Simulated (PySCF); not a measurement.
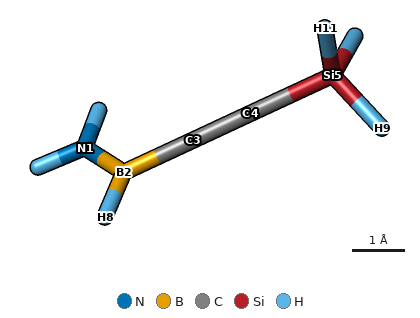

*The starting structure (stick view, seen at a tilt; atoms are numbered from 1 in the order of the input).*

## Geometry relaxation of C2H6BNSi

- system: C2H6BNSi, SMILES NBC#C[SiH3]
- method: PBE0-D3(BJ)/def2-SVP geometry optimisation, gas phase (PySCF 2.14.0)

## Input
```
{"job": {"xc": "PBE0", "basis": "def2-SVP", "d3": "d3bj", "grid": 1, "shake": 0.01, "kind": "geom"}, "charge": 0, "multiplicity": 1}
N     -2.575500     0.490310     0.793450
B     -1.883030    -0.159280    -0.187040
C     -0.379340    -0.161750    -0.126310
C      0.885970    -0.172560    -0.076250
Si     2.691770    -0.219920    -0.018560
H     -2.166610     1.015170     1.549290
H     -3.590860     0.560390     0.812860
H     -2.428820    -0.707130    -1.053240
H      3.222850    -0.013390    -1.342110
H      3.157700     0.860450     0.885340
H      3.103980    -1.518120     0.531850
```

The first line tells a small driver script what to run in PySCF; the rest is the geometry in Å.

Run on 1 CPU thread, shared host.

Launched with:
```bash
OMP_NUM_THREADS=1 python <driver script> task.json out
```

## What the program printed
```
step   0  E = -448.37856587  max force = 0.090020
step   1  E = -448.38407663  max force = 0.007604
step   2  E = -448.38468180  max force = 0.008229
step   3  E = -448.38544134  max force = 0.012494
step   4  E = -448.38571021  max force = 0.002065
step   5  E = -448.38576951  max force = 0.001465
step   6  E = -448.38579141  max force = 0.000737
step   7  E = -448.38580328  max force = 0.000417
optimisation converged
```

## Trajectory as extended XYZ (Å, eV, eV/Å), 8 frames, from step=0 to step=7
```
11
Properties=species:S:1:pos:R:3:forces:R:3 step=0 energy=-12201.00224
N    -2.5755    0.4903    0.7934   -1.5043   0.6698   0.7749
B    -1.8830   -0.1593   -0.1870    0.5843   0.0781   0.1679
C    -0.3793   -0.1618   -0.1263    4.6290  -0.0881   0.0970
C     0.8860   -0.1726   -0.0762   -4.2065   0.0014  -0.2152
Si    2.6918   -0.2199   -0.0186   -0.2329   0.1983   0.7873
H    -2.1666    1.0152    1.5493    0.3613   0.0257   0.1340
H    -3.5909    0.5604    0.8129    0.2327  -0.1448  -0.1394
H    -2.4288   -0.7071   -1.0532   -0.7026  -0.5632  -0.8797
H     3.2229   -0.0134   -1.3421    0.4573   0.0990  -0.9323
H     3.1577    0.8605    0.8853    0.1676   0.1314   0.0958
H     3.1040   -1.5181    0.5319    0.2143  -0.4076   0.1096
11
Properties=species:S:1:pos:R:3:forces:R:3 step=1 energy=-12201.15219
N    -2.6418    0.5640    0.8888    0.0205   0.1300   0.0543
B    -1.8664   -0.0726   -0.0691    0.0041  -0.0097  -0.0123
C    -0.3327   -0.0873   -0.0252    0.3030  -0.3338  -0.3910
C     0.8785   -0.2485   -0.1713   -0.3581   0.3285   0.3887
Si    2.7052   -0.2953   -0.1156    0.0091   0.0180   0.0333
H    -2.2576    1.0924    1.6609    0.0346  -0.0183   0.0419
H    -3.6502    0.5814    0.8416   -0.0617  -0.0181   0.0018
H    -2.4213   -0.6471   -0.9763   -0.0219  -0.0181  -0.0162
H     3.2728   -0.0932   -1.4753    0.0358  -0.0125  -0.0864
H     3.2015    0.7886    0.7836    0.0063   0.0062  -0.0064
H     3.1512   -1.6081    0.4269    0.0282  -0.0722  -0.0076
11
Properties=species:S:1:pos:R:3:forces:R:3 step=2 energy=-12201.16866
N    -2.6029    0.5669    0.8852   -0.1405   0.0342  -0.0499
B    -1.8884   -0.0934   -0.1068    0.0967   0.1010   0.1778
C    -0.3540   -0.1128   -0.0616   -0.0542  -0.3219  -0.4232
C     0.8597   -0.2467   -0.1695    0.1211   0.2373   0.3064
Si    2.6893   -0.2834   -0.0974   -0.0050  -0.0357  -0.0383
H    -2.1623    1.0682    1.6462    0.0020  -0.0250  -0.0043
H    -3.6129    0.6134    0.8868   -0.0072  -0.0014   0.0259
H    -2.4738   -0.6595   -1.0015   -0.0120   0.0282   0.0351
H     3.2665   -0.0855   -1.4589    0.0006  -0.0105  -0.0075
H     3.1772    0.8055    0.8007   -0.0019  -0.0029  -0.0064
H     3.1408   -1.5984    0.4460    0.0004  -0.0032  -0.0156
11
Properties=species:S:1:pos:R:3:forces:R:3 step=3 energy=-12201.18933
N    -2.5953    0.5787    0.8799    0.1091  -0.0823  -0.0954
B    -1.8995   -0.0983   -0.1206   -0.0459   0.0512   0.0979
C    -0.3617   -0.1524   -0.1103   -0.6321  -0.0471  -0.0859
C     0.8554   -0.2359   -0.1516    0.6425   0.0727   0.1427
Si    2.6891   -0.2746   -0.0825   -0.0108  -0.1150  -0.1574
H    -2.1184    1.0433    1.6431   -0.0832   0.0263   0.0012
H    -3.6064    0.6377    0.9111    0.1250  -0.0122  -0.0019
H    -2.5183   -0.6521   -1.0005    0.0002   0.0260   0.0072
H     3.2599   -0.0909   -1.4564   -0.0498   0.0021   0.1064
H     3.1896    0.8168    0.8053   -0.0126  -0.0135  -0.0014
H     3.1446   -1.5979    0.4516   -0.0422   0.0917  -0.0134
11
Properties=species:S:1:pos:R:3:forces:R:3 step=4 energy=-12201.19665
N    -2.5743    0.5816    0.8787   -0.0338  -0.0663  -0.0362
B    -1.9042   -0.1054   -0.1300    0.0421   0.0514   0.0785
C    -0.3690   -0.1707   -0.1305   -0.0357  -0.0091  -0.0166
C     0.8553   -0.2260   -0.1352    0.0508   0.0289   0.0537
Si    2.6862   -0.2723   -0.0791   -0.0089  -0.0636  -0.1062
H    -2.1074    1.0461    1.6477    0.0336  -0.0068  -0.0435
H    -3.5831    0.6390    0.9169   -0.0034   0.0016  -0.0111
H    -2.5427   -0.6484   -1.0016   -0.0065   0.0176   0.0114
H     3.2461   -0.0908   -1.4541   -0.0247   0.0115   0.0515
H     3.1955    0.8161    0.8058    0.0039  -0.0012   0.0079
H     3.1368   -1.5951    0.4505   -0.0173   0.0361   0.0105
11
Properties=species:S:1:pos:R:3:forces:R:3 step=5 energy=-12201.19826
N    -2.5788    0.5784    0.8777    0.0069  -0.0213   0.0182
B    -1.9013   -0.1047   -0.1254   -0.0049  -0.0049  -0.0245
C    -0.3677   -0.1667   -0.1223    0.0742   0.0026   0.0037
C     0.8576   -0.2173   -0.1220   -0.0753   0.0146   0.0216
Si    2.6862   -0.2739   -0.0828    0.0014  -0.0132  -0.0292
H    -2.1060    1.0466    1.6402   -0.0085   0.0139   0.0054
H    -3.5874    0.6351    0.9145   -0.0032   0.0089  -0.0029
H    -2.5370   -0.6466   -0.9992    0.0009  -0.0034  -0.0039
H     3.2346   -0.0899   -1.4584   -0.0013   0.0081  -0.0043
H     3.2076    0.8097    0.8013    0.0083   0.0013   0.0043
H     3.1314   -1.5963    0.4456    0.0017  -0.0066   0.0116
11
Properties=species:S:1:pos:R:3:forces:R:3 step=6 energy=-12201.19886
N    -2.5862    0.5758    0.8795   -0.0002   0.0040   0.0284
B    -1.8972   -0.1022   -0.1186   -0.0076  -0.0147  -0.0379
C    -0.3636   -0.1591   -0.1098    0.0038   0.0097   0.0111
C     0.8609   -0.2092   -0.1098   -0.0106   0.0046   0.0078
Si    2.6892   -0.2765   -0.0882    0.0042   0.0066   0.0122
H    -2.1251    1.0527    1.6439    0.0009   0.0040   0.0046
H    -3.5954    0.6289    0.9047   -0.0060   0.0057  -0.0018
H    -2.5255   -0.6462   -0.9966    0.0024  -0.0073  -0.0044
H     3.2252   -0.0909   -1.4675    0.0043   0.0008  -0.0182
H     3.2262    0.8020    0.7935    0.0044  -0.0014  -0.0022
H     3.1306   -1.6009    0.4380    0.0043  -0.0119   0.0005
11
Properties=species:S:1:pos:R:3:forces:R:3 step=7 energy=-12201.19918
N    -2.5929    0.5739    0.8818    0.0004   0.0089   0.0092
B    -1.8954   -0.1002   -0.1136   -0.0073  -0.0075  -0.0156
C    -0.3614   -0.1510   -0.0969    0.0059   0.0041   0.0043
C     0.8632   -0.2002   -0.0962   -0.0077  -0.0002  -0.0003
Si    2.6917   -0.2784   -0.0926    0.0020   0.0098   0.0214
H    -2.1378    1.0554    1.6470   -0.0010  -0.0012   0.0034
H    -3.6024    0.6267    0.8988    0.0012   0.0007   0.0016
H    -2.5160   -0.6472   -0.9955    0.0038  -0.0030  -0.0007
H     3.2137   -0.0931   -1.4777    0.0020  -0.0048  -0.0100
H     3.2466    0.7948    0.7849   -0.0008  -0.0016  -0.0046
H     3.1299   -1.6063    0.4292    0.0015  -0.0052  -0.0085
```

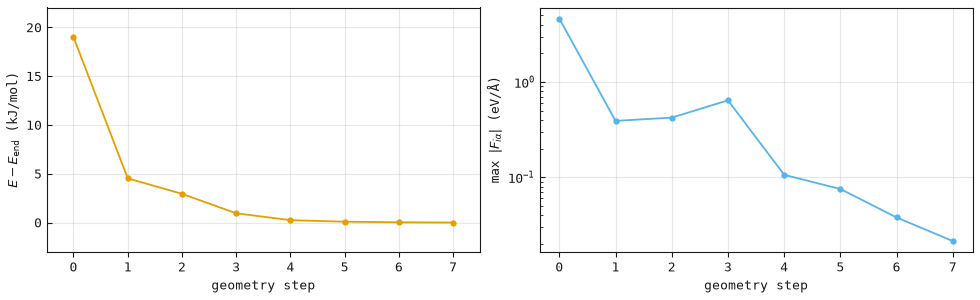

*Progress of the relaxation, step by step (steps are counted from 0).*

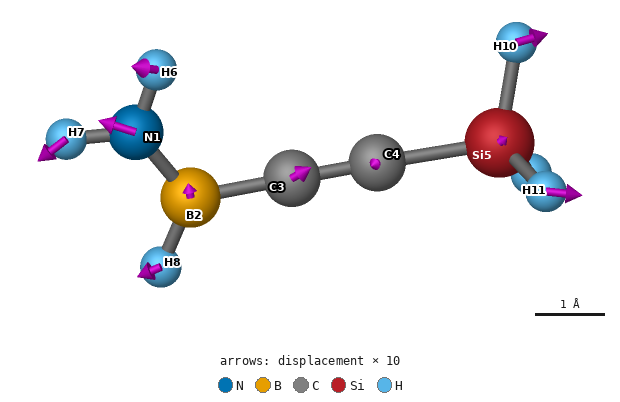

*The starting structure with the displacements as pink arrows, magnified 10 times (ball-and-stick view, seen at a tilt). The two geometries are laid on each other by the best rigid fit.*

After 7 geometry steps the energy has fallen by 19.0 kJ/mol. The largest force component goes from 4.6 to 0.021 eV/Å. The largest move after the best rigid fit is that of N1, 0.058 Å. By element the largest moves are N 0.058 Å, H 0.056 Å, C 0.035 Å, B 0.022 Å, Si 0.015 Å. Among the contacts that change: Si5–H9 1.441 → 1.492 Å, B2–H8 1.161 → 1.209 Å, C3–C4 1.266 → 1.226 Å, B2–C3 1.505 → 1.535 Å. Among the angles that change: H6–N1–H7 110.8° → 114.3°, N1–B2–H8 121.5° → 119.0°, B2–N1–H6 125.5° → 123.1°. (Atoms are counted from 1 in the order of the input.)

## Results in brief

| quantity | value |
| --- | --- |
| outcome | converged |
| total energy | −448.385803 hartree |
| dipole moment | 2.37 D |
| point group | C1 |
| wall time | 22 s |
| peak memory | 0.41 GiB |

Hardware used: one thread of Arm Neoverse V2. The machine was shared with other jobs.
